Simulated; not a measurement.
# Cu3Ni: what a guessed cell relaxes into, part 2 of 3

Where does this trial cell of Cu3Ni go when cell and atoms are let free?

DFT PBE, scalar-relativistic, plane waves, PAW.

## (3) A loose first relaxation

input.yaml reads:

```yaml
crystal:
  lattice:
    - [4.04849482, 0.0, 0.0]
    - [-2.02424741, 3.50609936, 0.0]
    - [0.0, 0.0, 4.1933705]
  atoms:
    - { symbol: Cu, position: [0.0, 0.0, 0.62052679] }
    - { symbol: Cu, position: [0.33333333, 0.66666667, 0.80288071] }
    - { symbol: Cu, position: [0.66666667, 0.33333333, 0.43649251] }
    - { symbol: Ni, position: [0.66666667, 0.33333333, 0.94358973], spin: 2.0 }
basis:
  ecutwfc: 420
kpoints:
  mp_grid: { grid: [6, 6, 4] }
hamiltonian:
  xc: pbe
scf:
  occupations: { method: gaussian, width: 0.1 }
  lower_state_search: "off"
output:
  forces: true
  stress: true
  eigenvalues: true
  populations: true
magnetization:
  spin_polarized: true
relax:
  adjacent_minimum: "off"
  f_tol: 0.04
  max_steps: 70
  cell: { stress_tol: 0.4 }
```

The run is started by

```bash
$ dft run input.yaml --threads 4 --pin off --max-ram 8192MiB --backend cpu --events-out ev --progress --plain --runs-dir out
```

The program printed:

```text
Warning: RAYON_NUM_THREADS=4 ignored (pool sized by the plan → 4); use --threads N
Engine: dft, aarch64-unknown-linux-gnu
Pseudopotentials: kind: paw
Pseudopotential: Cu, paw, valence charge 19, recommended cutoff 420 eV (normal), Cu.paw
Pseudopotential: Ni, paw, valence charge 18, recommended cutoff 420 eV (normal), Ni.paw
Functional definition: PBE
  parameter kappa = 0.804
  parameter beta = 0.06672455060314922
  exchange = pbe_x(kappa = kappa, mu = beta*pi^2/3)
  correlation = pbe_c(beta = beta)
Crystal: 4 atoms, lattice volume = 59.522 Å³
Basis set: ecut = 420 eV, 1191 PW (Γ), exchange–correlation on 60×60×60 points (8 copies of the dense FFT grid, shifted against one another)
Bands: 47, of which v1, the nominal top of the filled ones, is band 38 counted from 1 (37 counted from 0)
Symmetry: 6 space group operations
Space group: P3m1 (ITA 156), of the structure as read, at distance tolerance 3.9e-5 Å
Magnetic group: BNS 156.49 (UNI 1279), of the structure as read, at distance tolerance 3.9e-5 Å
k-points: 24 of 144 (time reversal used)
Non-local potential: Cu, projectors of the file, l = 0: 3, l = 1: 2, l = 2: 3, l = 3: 1
Non-local potential: Ni, projectors of the file, l = 0: 3, l = 1: 2, l = 2: 3, l = 3: 1
PAW form: soft (Blöchl's): semilocal exchange-correlation on the pseudo side does not see the compensation charge
PAW one-centre angular grid: Cu, 590 points (default); XC on 64 Gauss nodes
PAW one-centre angular grid: Ni, 590 points (default); XC on 64 Gauss nodes
Initial density: superposition of atomic densities (chi_scale 0.1, normalization cell)
Starting moments: Σ|m| = 2 μB on 1 of 4 sites
Initial wavefunctions: pseudopotential atomic-orbital guess
Functional: x = pbe(κ = 0.804, μ = 0.2195149727645171), c = pbe(β = 0.06672455060314922)
SCF iter   1: F=—  HF=-25719.143631 eV  |F-HF|=—  |Δ(HF+E_count)|=         —  Δρ=2.62e-1 (↑1.55e-1 ↓2.62e-1)  dr2=6.57e1  dr2_m=6.69e0  M=0.132 μB ∫|m|=0.198 μB  β_m=0.30  ethr=3.10e-3  ⟨swp⟩=5.8  Hψ=7537  notcnv=0  defer=35
preconditioner: auto → Kerker (q_TF=auto, 2.835 Å⁻¹)  [metal: Δε(μ)=0.033 eV  Ē_g=9.192 eV  σ=0.100 eV  W_gap=0.18  n_scr=20 (ndim 8)  ℏωp=31.6 eV  f_vac=0.102  D(μ)=4.35/eV (n_scr^D=58)]
spin=Collinear: Kerker preconditioning applied to the charge; magnetization (m = ρ↑ − ρ↓) channel mixes plain (no charge-response kernel on spin).
SCF iter   2: F=—  HF=-25714.543481 eV  |F-HF|=—  |Δ(HF+E_count)|=    4.60e0  Δρ=1.21e-1 (↑1.21e-1 ↓7.03e-2)  dr2=1.18e1  dr2_m=5.27e-1  M=1.454 μB ∫|m|=1.677 μB  β_m=0.30  ethr=3.10e-3  ⟨swp⟩=4.1  Hψ=6002  notcnv=0  defer=157
SCF iter   3: F=—  HF=-25712.853390 eV  |F-HF|=—  |Δ(HF+E_count)|=    1.69e0  Δρ=1.43e-1 (↑5.20e-2 ↓1.43e-1)  dr2=7.67e0  dr2_m=4.75e0  M=0.400 μB ∫|m|=0.541 μB  β_m=0.30  ethr=3.10e-3  ⟨swp⟩=3.0  Hψ=4845  notcnv=0  defer=155
SCF iter   4: F=—  HF=-25712.233286 eV  |F-HF|=—  |Δ(HF+E_count)|=   6.20e-1  Δρ=9.64e-2 (↑6.62e-2 ↓9.64e-2)  dr2=2.14e0  dr2_m=3.39e0  M=0.612 μB ∫|m|=0.805 μB  β_m=0.30  ethr=3.10e-3  ⟨swp⟩=2.0  Hψ=2916  notcnv=0  defer=160
SCF iter   5: F=—  HF=-25712.142557 eV  |F-HF|=—  |Δ(HF+E_count)|=   9.07e-2  Δρ=8.48e-2 (↑8.48e-2 ↓2.42e-2)  dr2=5.16e0  dr2_m=5.97e-1  M=1.322 μB ∫|m|=1.606 μB  β_m=0.30  ethr=2.86e-3  ⟨swp⟩=2.5  Hψ=3445  notcnv=0  defer=160
SCF iter   6: F=—  HF=-25711.925296 eV  |F-HF|=—  |Δ(HF+E_count)|=   2.17e-1  Δρ=6.69e-2 (↑6.69e-2 ↓3.97e-2)  dr2=5.60e-1  dr2_m=1.48e0  M=1.051 μB ∫|m|=1.282 μB  β_m=0.30  ethr=2.86e-3  ⟨swp⟩=2.0  Hψ=2918  notcnv=0  defer=154
SCF iter   7: F=—  HF=-25712.040697 eV  |F-HF|=—  |Δ(HF+E_count)|=   1.15e-1  Δρ=5.20e-2 (↑5.20e-2 ↓5.00e-2)  dr2=1.23e-1  dr2_m=1.37e0  M=0.788 μB ∫|m|=1.058 μB  β_m=0.30  ethr=7.46e-4  ⟨swp⟩=1.8  Hψ=2265  notcnv=0  defer=154
Mixer restart at iter 7: flushing history
spin-set hold released at iteration 7 (the charge has settled, or the pull on large starting moments outlasts its swing): the magnetisation degrees of freedom join the quasi-Newton model from the next iteration; the mixer history was flushed
SCF iter   8: F=—  HF=-25712.130472 eV  |F-HF|=—  |Δ(HF+E_count)|=   8.98e-2  Δρ=4.77e-2 (↑4.15e-2 ↓4.77e-2)  dr2=5.77e-2  dr2_m=1.07e0  M=0.626 μB ∫|m|=0.915 μB  β_m=0.50  ethr=1.64e-4  ⟨swp⟩=2.0  Hψ=2413  notcnv=0  defer=154
SCF iter   9: F=—  HF=-25712.636993 eV  |F-HF|=—  |Δ(HF+E_count)|=   5.07e-1  Δρ=5.70e-2 (↑4.94e-2 ↓5.70e-2)  dr2=5.01e0  dr2_m=2.01e-2  M=0.757 μB ∫|m|=0.898 μB  β_m=0.23  ethr=7.70e-5  ⟨swp⟩=3.3  Hψ=4839  notcnv=0  defer=160  recentre
SCF iter  10: F=—  HF=-25712.274901 eV  |F-HF|=—  |Δ(HF+E_count)|=   3.62e-1  Δρ=2.54e-2 (↑1.75e-2 ↓2.54e-2)  dr2=5.50e-2  dr2_m=2.46e-1  M=0.451 μB ∫|m|=0.637 μB  β_m=0.36  ethr=7.70e-5  ⟨swp⟩=2.6  Hψ=4613  notcnv=0  defer=161
SCF iter  11: F=—  HF=-25712.310752 eV  |F-HF|=—  |Δ(HF+E_count)|=   3.59e-2  Δρ=6.49e-3 (↑6.08e-3 ↓6.49e-3)  dr2=1.82e-2  dr2_m=1.53e-2  M=0.238 μB ∫|m|=0.335 μB  β_m=0.44  ethr=7.33e-5  ⟨swp⟩=1.7  Hψ=3345  notcnv=0  defer=163
SCF iter  12: F=—  HF=-25712.316555 eV  |F-HF|=—  |Δ(HF+E_count)|=   5.80e-3  Δρ=5.79e-3 (↑3.25e-3 ↓5.79e-3)  dr2=2.10e-2  dr2_m=6.63e-3  M=0.198 μB ∫|m|=0.259 μB  β_m=0.72  ethr=2.43e-5  ⟨swp⟩=2.2  Hψ=3361  notcnv=0  defer=163
SCF iter  13: F=—  HF=-25712.319224 eV  |F-HF|=—  |Δ(HF+E_count)|=   2.67e-3  Δρ=3.80e-3 (↑3.80e-3 ↓2.65e-3)  dr2=1.34e-2  dr2_m=1.30e-3  M=0.148 μB ∫|m|=0.175 μB  β_m=0.68  ethr=2.43e-5  ⟨swp⟩=2.0  Hψ=3027  notcnv=0  defer=163
SCF iter  14: F=—  HF=-25712.319123 eV  |F-HF|=—  |Δ(HF+E_count)|=   1.01e-4  Δρ=3.43e-3 (↑3.43e-3 ↓1.83e-3)  dr2=1.02e-2  dr2_m=6.82e-4  M=0.132 μB ∫|m|=0.153 μB  β_m=0.56  ethr=1.79e-5  ⟨swp⟩=2.0  Hψ=3047  notcnv=0  defer=163
SCF iter  15: F=—  HF=-25712.318243 eV  |F-HF|=—  |Δ(HF+E_count)|=   8.80e-4  Δρ=1.66e-3 (↑1.66e-3 ↓8.91e-4)  dr2=2.10e-3  dr2_m=3.85e-4  M=0.109 μB ∫|m|=0.125 μB  β_m=0.78  ethr=1.36e-5  ⟨swp⟩=2.2  Hψ=2878  notcnv=0  defer=163
SCF iter  16: F=—  HF=-25712.318424 eV  |F-HF|=—  |Δ(HF+E_count)|=   1.81e-4  Δρ=1.00e-3 (↑5.47e-4 ↓1.00e-3)  dr2=5.22e-4  dr2_m=1.56e-4  M=0.079 μB ∫|m|=0.089 μB  β_m=0.84  ethr=2.80e-6  ⟨swp⟩=1.6  Hψ=2625  notcnv=0  defer=163
SCF iter  17: F=—  HF=-25712.318621 eV  |F-HF|=—  |Δ(HF+E_count)|=   1.97e-4  Δρ=1.10e-3 (↑1.10e-3 ↓1.06e-3)  dr2=1.74e-3  dr2_m=5.54e-5  M=0.054 μB ∫|m|=0.059 μB  β_m=0.83  ethr=6.96e-7  ⟨swp⟩=2.0  Hψ=3903  notcnv=0  defer=163  recentre
SCF iter  18: F=—  HF=-25712.318576 eV  |F-HF|=—  |Δ(HF+E_count)|=   4.47e-5  Δρ=7.54e-4 (↑4.43e-4 ↓7.54e-4)  dr2=3.83e-4  dr2_m=6.15e-5  M=0.058 μB ∫|m|=0.064 μB  β_m=0.72  ethr=6.96e-7  ⟨swp⟩=2.0  Hψ=4003  notcnv=0  defer=163
SCF iter  19: F=—  HF=-25712.318521 eV  |F-HF|=—  |Δ(HF+E_count)|=   5.51e-5  Δρ=2.59e-4 (↑1.55e-4 ↓2.59e-4)  dr2=1.79e-5  dr2_m=1.89e-5  M=0.036 μB ∫|m|=0.040 μB  β_m=0.86  ethr=5.10e-7  ⟨swp⟩=2.0  Hψ=3151  notcnv=0  defer=163
SCF iter  20: F=—  HF=-25712.318604 eV  |F-HF|=—  |Δ(HF+E_count)|=   8.30e-5  Δρ=3.79e-4 (↑3.79e-4 ↓2.53e-4)  dr2=1.88e-4  dr2_m=4.31e-6  M=0.018 μB ∫|m|=0.020 μB  β_m=0.86  ethr=2.39e-8  ⟨swp⟩=2.2  Hψ=3862  notcnv=0  defer=164
SCF iter  21: F=—  HF=-25712.318597 eV  |F-HF|=—  |Δ(HF+E_count)|=   6.67e-6  Δρ=7.80e-5 (↑7.80e-5 ↓4.49e-5)  dr2=3.75e-6  dr2_m=1.72e-6  M=0.012 μB ∫|m|=0.013 μB  β_m=0.93  ethr=2.39e-8  ⟨swp⟩=2.1  Hψ=3171  notcnv=0  defer=164
SCF iter  22: F=—  HF=-25712.318602 eV  |F-HF|=—  |Δ(HF+E_count)|=   4.55e-6  Δρ=5.07e-5 (↑5.07e-5 ↓4.42e-5)  dr2=4.20e-6  dr2_m=6.17e-8  M=0.002 μB ∫|m|=0.002 μB  β_m=0.84  ethr=5.00e-9  ⟨swp⟩=2.1  Hψ=3773  notcnv=0  defer=164
SCF iter  23: F=—  HF=-25712.318602 eV  |F-HF|=—  |Δ(HF+E_count)|=   2.36e-7  Δρ=1.73e-5 (↑1.34e-5 ↓1.73e-5)  dr2=5.89e-7  dr2_m=2.36e-8  M=-0.001 μB ∫|m|=0.002 μB  β_m=0.89  ethr=5.00e-9  ⟨swp⟩=2.0  Hψ=3162  notcnv=0  defer=164
SCF iter  24: F=—  HF=-25712.318602 eV  |F-HF|=—  |Δ(HF+E_count)|=   1.16e-7  Δρ=1.39e-5 (↑1.39e-5 ↓1.16e-5)  dr2=2.74e-7  dr2_m=6.65e-9  M=-0.001 μB ∫|m|=0.001 μB  β_m=0.90  ethr=7.85e-10  ⟨swp⟩=2.0  Hψ=3156  notcnv=0  defer=164
SCF iter  25: F=—  HF=-25712.318602 eV  |F-HF|=—  |Δ(HF+E_count)|=   2.64e-8  Δρ=1.43e-5 (↑1.32e-5 ↓1.43e-5)  dr2=3.54e-7  dr2_m=1.29e-9  M=-0.000 μB ∫|m|=0.000 μB  β_m=0.84  ethr=3.66e-10  ⟨swp⟩=2.0  Hψ=3122  notcnv=0  defer=164
SCF iter  26: F=—  HF=-25712.318602 eV  |F-HF|=—  |Δ(HF+E_count)|=   1.13e-8  Δρ=8.37e-6 (↑7.80e-6 ↓8.37e-6)  dr2=1.21e-7  dr2_m=2.85e-10  M=-0.000 μB ∫|m|=0.000 μB  β_m=0.83  ethr=3.66e-10  ⟨swp⟩=1.0  Hψ=2087  notcnv=0  defer=164
iter 27 did not close the SCF: its close was put off for a magnetic moment that had not settled (scf_convergence_deferred on its scf_iter line)
SCF iter  27: F=-25712.318602 eV  HF=-25712.318602 eV  |F-HF|=5.27e-9  |Δ(HF+E_count)|=   8.39e-9  Δρ=1.91e-6 (↑1.55e-6 ↓1.91e-6)  dr2=4.73e-9  dr2_m=1.09e-10  M=-0.000 μB ∫|m|=0.000 μB  β_m=0.75  ethr=1.33e-10  ⟨swp⟩=9.4  Hψ=8867  notcnv=0
SCF iter  28: F=-25712.318602 eV  HF=-25712.318602 eV  |F-HF|=4.37e-9  |Δ(HF+E_count)|=  5.82e-11  Δρ=1.59e-6 (↑1.44e-6 ↓1.59e-6)  dr2=3.80e-9  dr2_m=1.34e-11  M=-0.000 μB ∫|m|=0.000 μB  ethr=6.31e-12  ⟨swp⟩=2.0  Hψ=6068  notcnv=0
WARN: the starting moments were not kept: the SCF closed with an absolute magnetisation of 2.8e-5 μB, where they sum to 2 μB in size (1 site). That is at most 0.1 of that sum. Measured as dr2_m measures the in/out step, that magnetisation stands 9.8e-10 eV from none, at or under the dr2_threshold of 1.0e-7 eV: it is no larger than a step whose dr2_m would equal this threshold. The system may hold no moment; this SCF shows only that its start led to no more than that. To try another start: raise the starting moments (crystal.atoms[].spin, magnetization.per_species, magnetization.initial_magnetization, or on a non-collinear deck that types none of these the spinor_matrix: blocks that start its atoms; where the total moment is fixed, keep their sum and leave initial_magnetization as it is; typed ones take the place of any that the run laid by itself, positive ones on a crystal's lanthanoids without a Hubbard term where scf.initial_density.shell_occupations: [] is typed) or, if the notice of its spin-set hold's release reads "site moments contracting" or "site moments show no strong build", lengthen the hold (scf.mixing.spin_hold: { on: { confirm: 4 } }). Each may lead to a state that holds a moment. A second SCF, from the converged charge density, with the starting moments and any scf.initial_density.shell_occupations laid on it anew, would have followed, and was not run: the deck does not ask for one (magnetization.retry_lost_moments is false, the default). To let it run, set magnetization.retry_lost_moments: true and run the deck again, where that key's refused combinations let it; where memory then withholds it, that run's warning says so.
SCF 1 converged in 28 iterations: F = -25712.318602 eV  dr2 = 3.80e-9
relax step   1: F+E_penalty+E_count = -25712.31860173 eV  Δ(F+E_penalty+E_count) = +0.000e0 eV  max|allowed force component| = 5.009e-1 eV/Å  Δτ_max = 0.0000 Å  P = +5.804 GPa  Ω = 59.522 Å³  (28 SCF iters, dr2 threshold 1.00e-7 eV, accepted)
[... from here on, the SCF cycles and remarks between the steps are left out ...]
relax step   2: F+E_penalty+E_count = -25712.63957788 eV  Δ(F+E_penalty+E_count) = -3.210e-1 eV  max|allowed force component| = 2.979e-1 eV/Å  Δτ_max = 0.0298 Å  P = +1.991 GPa  Ω = 61.218 Å³  energy of the carried Pulay correction = -8.993e-4 eV  (20 SCF iters, dr2 threshold 4.00e-7 eV, accepted)
relax step   3: F+E_penalty+E_count = -25712.77792926 eV  Δ(F+E_penalty+E_count) = -1.384e-1 eV  max|allowed force component| = 1.459e-1 eV/Å  Δτ_max = 0.0541 Å  P = +0.779 GPa  Ω = 61.937 Å³  energy of the carried Pulay correction = -1.273e-3 eV  (19 SCF iters, dr2 threshold 4.00e-7 eV, accepted)
relax step   4: F+E_penalty+E_count = -25712.79487136 eV  Δ(F+E_penalty+E_count) = -1.694e-2 eV  max|allowed force component| = 6.826e-2 eV/Å  Δτ_max = 0.0372 Å  P = +0.265 GPa  Ω = 62.445 Å³  energy of the carried Pulay correction = -1.535e-3 eV  (18 SCF iters, dr2 threshold 4.00e-7 eV, accepted)
relax step   5: F+E_penalty+E_count = -25712.79799934 eV  Δ(F+E_penalty+E_count) = -3.128e-3 eV  max|allowed force component| = 2.237e-2 eV/Å  Δτ_max = 0.0450 Å  P = +0.302 GPa  Ω = 62.528 Å³  energy of the carried Pulay correction = -1.577e-3 eV  (18 SCF iters, dr2 threshold 2.91e-7 eV, accepted)
relax step   6: F+E_penalty+E_count = -25712.80652623 eV  Δ(F+E_penalty+E_count) = -8.527e-3 eV  max|allowed force component| = 2.171e-2 eV/Å  Δτ_max = 0.0000 Å  P = +0.631 GPa  Ω = 62.528 Å³  stress off target by 1.17e0 GPa  SCF on the basis re-selected at this cell (its energy is not comparable with the rows above)  (14 SCF iters)
relax step   7: F+E_penalty+E_count = -25712.80776918 eV  Δ(F+E_penalty+E_count) = -1.243e-3 eV  max|allowed force component| = 4.456e-2 eV/Å  Δτ_max = 0.0281 Å  P = -0.328 GPa  Ω = 63.309 Å³  energy of the carried Pulay correction = -4.117e-4 eV  (17 SCF iters, dr2 threshold 4.00e-7 eV, accepted)
relax step   8: F+E_penalty+E_count = -25712.80834090 eV  Δ(F+E_penalty+E_count) = -5.717e-4 eV  max|allowed force component| = 1.876e-2 eV/Å  Δτ_max = 0.0047 Å  P = -0.002 GPa  Ω = 63.098 Å³  energy of the carried Pulay correction = -2.880e-4 eV  (17 SCF iters, dr2 threshold 4.00e-7 eV, accepted)
relax step   9: F+E_penalty+E_count = -25712.80860083 eV  Δ(F+E_penalty+E_count) = -2.599e-4 eV  max|allowed force component| = 1.872e-2 eV/Å  Δτ_max = 0.0000 Å  P = -0.017 GPa  Ω = 63.098 Å³  stress off target by 2.05e-2 GPa  SCF on the basis re-selected at this cell (its energy is not comparable with the rows above)  (9 SCF iters)
basis re-selected at this cell: Δ(F+E_penalty+E_count) = -2.599e-4 eV, ΔP = -0.015 GPa vs the last step (what re-selecting the basis moved, of the pressure what is left beyond the Pulay correction that the steps carried, after the strain that the cell walked since its last selection, with what the two solves' SCF thresholds leave and, on support functions, any second-order correction that the steps lacked; it is no measure of the basis error at this ecutwfc). This SCF's stress stands 2.05e-2 GPa from its target on what of the cell is left free (relax.cell.stress_tol is 4.00e-1 GPa) and its largest allowed force component is 1.87e-2 eV/Å (relax.f_tol is 4.00e-2 eV/Å): within both
SCF converged after 9 iterations
Magnetization: -0.0000 μB (37.5000 up, 37.5000 down)
Absolute magnetization: 0.0000 μB (∫|ρ↑−ρ↓|, with the PAW one-centre terms)
Spin contamination: 0.0000 ħ² per cell (⟨S²⟩ above its minimum at these occupations)
Per-site moments (μB) at R_I (Å): [(-8.11558839287175e-8, 0.9680787759844847), (-3.22482920970089e-7, 0.9680787759844847), (-1.7379141879240385e-7, 0.9580240827896025), (-2.7512914340689805e-6, 0.9580240827896025)]
Free energy (F): -25712.808601 eV
Harris-Foulkes:  -25712.808601 eV  (|F-HF|=1.85e-9)
Internal energy: -25712.789337 eV  (E = F + TS)
E sigma→0 (E₀):  -25712.798969 eV
Entropy (-TS):   -0.019264 eV (-4.816 meV/atom)
Fermi energy:    11.065206 eV
--- Per-component energies (eV) ---
  E_band       = -1773.164767
  E_kinetic    = 1182.296135
  E_local      = -19959.576387  (includes V_loc(G=0)·N_el)
  E_nonlocal   = 1815.114190
  E_hartree    = 8768.478887
  E_xc         = -349.393502
  E_vxc        = -450.422527  (∫ρ·V_xc dr)
  E_paw        = -6627.391888  (= ΣΔE_a)
  E_vpaw       = -1897.532454  (= ΣTr[D̂ρ^β])
  E_aug_tail   = 0.001268  (compensation charges beyond the density's cutoff)
  E_ewald      = -10542.318039
  E_smearing   = -0.019264  (= −TS)
  E_closure    = 0.000000  (closes the sum)
  Σ components = -25712.808601   (vs F -25712.808601, Δ=0.00e0)
--- Forces (eV/Å), atoms counted from 1 ---
  atom   1  Cu     0.00000000    -0.00000000     0.00118639
  atom   2  Cu     0.00000000    -0.00000000     0.00173220
  atom   3  Cu     0.00000000    -0.00000000    -0.01872313
  atom   4  Ni     0.00000000     0.00000000     0.01580284
  max |Σ_I F_I| component: 1.70e-6 eV/Å
--- Stress (GPa, compression-positive) ---
       -0.020547      -0.000000      -0.000000
        0.000000      -0.020547       0.000000
       -0.000000       0.000000      -0.009669
  P = ⅓ Tr σ = -0.0169 GPa (-0.169 kbar)
--- Band table (eV; the first three rows and the last of 48) ---
  k-point 0 ↑: bands = ["-101.2261", "-101.1285", "-100.8759", "-91.2642", "-58.6761", "-58.6761", "-58.5361", "-58.5361", "-58.4737", "-58.4141", "-58.3476", "-58.2134", "-58.2134", "-51.7790", "-51.6364", "-51.6364", "3.4618", "7.2466", "7.2466", "7.8320", "7.9318", "7.9318", "8.1687", "8.1687", "8.2924", "8.4963", "8.8672", "8.8672", "9.3035", "9.3035", "9.4893", "9.4893", "9.6429", "10.5059", "10.5059", "10.7075", "10.7075", "12.4110", "13.5085", "17.3039", "17.3039", "18.2874", "18.2874", "20.0622", "20.2474", "23.4113", "23.5168"]
[... 3 lines left out ...]
--- Relaxed structure (7 steps of the walk, 7 accepted, 2 SCFs on fresh bases) ---
  F+E_penalty+E_count = -25712.80860083 eV   max|allowed force component| = 1.872e-2 eV/Å   (the final SCF, on the basis selected at the relaxed cell)
  cell:  # Å, volume = 63.0980 Å³
    - [3.940376904121807, -4.001166626901621e-18, 4.150218291425657e-17]
    - [-1.9701884520609034, 3.4124664994549634, -2.0751091457128286e-17]
    - [4.2987341539508496e-17, 3.619773716626565e-33, 4.692552973292955]
  atoms:
    - { symbol: Cu, position: [-6.077771552345e-17, 2.775557571902649e-17, 0.6551829565532251] }
    - { symbol: Cu, position: [0.33333333333333326, 0.6666666666666667, 0.778012263067842] }
    - { symbol: Cu, position: [0.6666666666666667, 0.3333333333333333, 0.4326119812232615] }
    - { symbol: Ni, position: [0.6666666666666667, 0.3333333333333333, 0.9376825391556719] }
--- Löwdin populations: 4 sites ---
  site symbol       q [e]    m [muB]
     0     Cu     18.8141    -0.0000
     1     Cu     18.7808    -0.0000
     2     Cu     18.8796    -0.0000
     3     Ni     17.9614    -0.0000
  spilling = 0.007522 (of n_electrons = 75.000000)
```

It took 64 s on 4 threads of Arm Neoverse V2, shared host; peak memory 0.45 GiB.

The steps of the relaxation:

```
step  energy from step 1 (eV/cell)  largest force component (eV/Å)  pressure (GPa)  volume (Å³)
   1                        0.0000                          0.5009            5.80        59.52
   2                       -0.3210                          0.2979            1.99        61.22
   3                       -0.4593                          0.1459            0.78        61.94
   4                       -0.4763                          0.0683            0.26        62.44
   5                       -0.4794                          0.0224            0.30        62.53
   6                       -0.4879                          0.0217            0.63        62.53
   7                       -0.4892                          0.0446           -0.33        63.31
   8                       -0.4897                          0.0188            0.00        63.10
   9                       -0.4900                          0.0187           -0.02        63.10
```

Step 1 is the start. Steps 6, 9 each repeat the geometry before them on a plane-wave basis chosen anew, so the energy can jump there without any move.

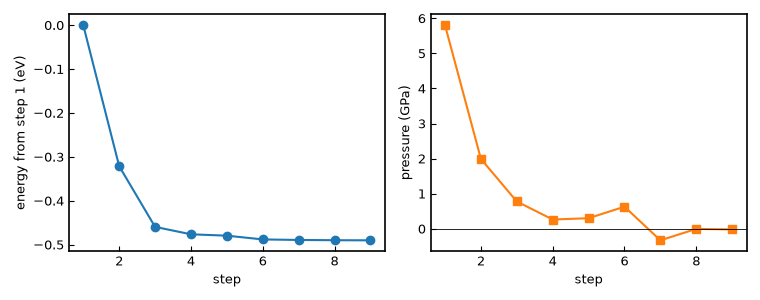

Energy and pressure along the relaxation.

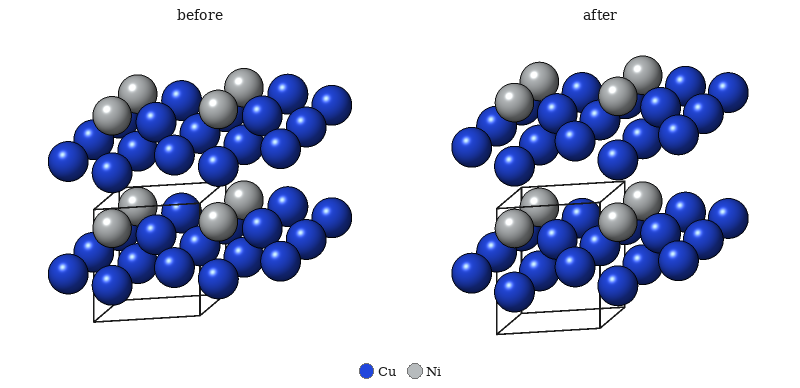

Before and after, at one scale.

|  | before | after | change |
| --- | --- | --- | --- |
| a (Å) | 4.048 | 3.940 | -2.7 % |
| b (Å) | 4.048 | 3.940 | -2.7 % |
| c (Å) | 4.193 | 4.693 | +11.9 % |
| volume (Å³/atom) | 14.88 | 15.77 | +6.0 % |
| shortest distance (Å) | 2.067 | 2.322 | +12.4 % |
| space group (0.01 Å) | P3m1 | P3m1 | same |

The run keeps the 6 symmetry operations of the start, so it could not have lowered the symmetry.

Site by site:

| atom | Löwdin electrons |
| --- | --- |
| Cu1 | 18.81 |
| Cu2 | 18.78 |
| Cu3 | 18.88 |
| Ni4 | 17.96 |

The Löwdin counts miss 0.56 of the 75 electrons, which the atomic orbitals do not span, so they are no charges.

(Continued in part 3 of 3.)
